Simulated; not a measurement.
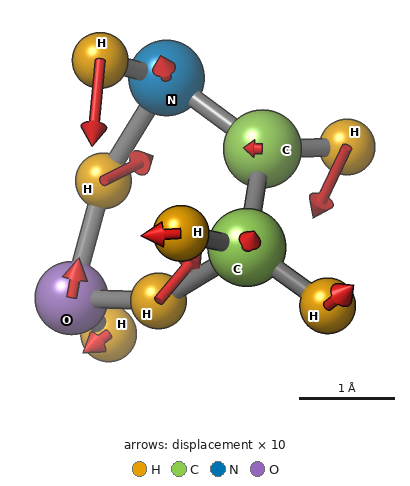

A constrained relaxation of C2H7NO. The starting structure is drawn; red arrows show the displacements, 10 times their true length. The two geometries are superimposed by the best rigid fit.

Style: ball-and-stick. Shown from a free direction.

The reaction that was planned forms N5–H6, H1–O7 and breaks H1–C2, H6–O7 (atoms numbered from 1 in input order).

These are results of an electronic-structure code, RKS PBE0-D4/def2-SVP, not measurements. Settings: held fixed: the distance between atoms 5 (N) and 6 (H), the distance between atoms 1 (H) and 7 (O), the distance between atoms 1 (H) and 2 (C), the distance between atoms 6 (H) and 7 (O), counting from 1; force threshold 0.08 eV/Å; at most 120 steps.

Atoms of which element are displaced furthest, and by how much?

Answer. Hydrogen: up to 0.10 Å, against 0.04 Å for oxygen.

What happened in the run?

Answer. The optimiser took 4 steps. The atom that moves furthest after the best rigid fit is an H atom (0.10 Å). By element the largest moves are H 0.10 Å, O 0.04 Å, N 0.03 Å, C 0.03 Å. Among the contacts that change: C–H 1.087 → 1.105 Å, H–N 1.022 → 1.028 Å, C–N 1.338 → 1.331 Å, H–O 0.960 → 0.965 Å. Among the angles between lasting bonds that change: H–C–C 87.8° → 83.1°, C–N–H 112.0° → 108.1°, N–H–O 153.7° → 150.1°. The run took roughly 20 core-seconds on a shared host.
